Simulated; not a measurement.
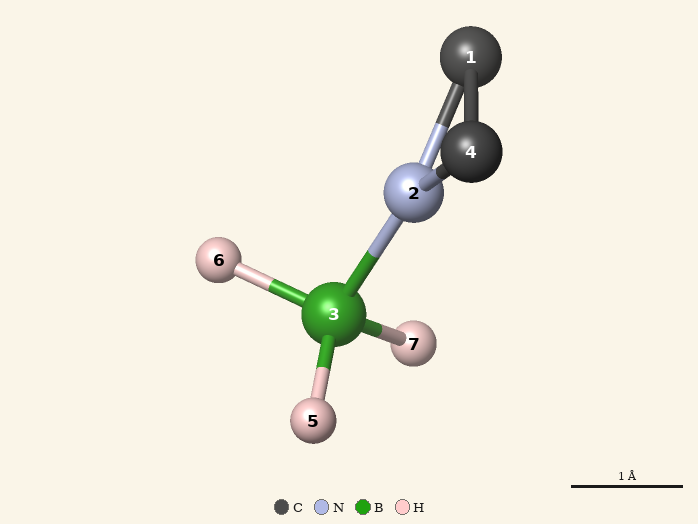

Numbered structure. Charge −1, singlet. The geometry was computed by an optimisation with PBE0-D4/def2-TZVPD. No frequency run is at hand to confirm it as a minimum.

Give the bond lengths.

```tsv
bond	length (Å)
C1–N2	1.332
C1–C4	1.467
N2–B3	1.548
N2–C4	1.331
B3–H5	1.220
B3–H6	1.223
B3–H7	1.223
```

Run time: the PBE0-D4/def2-TZVPD run behind this (7 atoms in its input) took 14 s of wall time on 2 threads of Arm Neoverse V2. The host was shared, and the program was a development build.
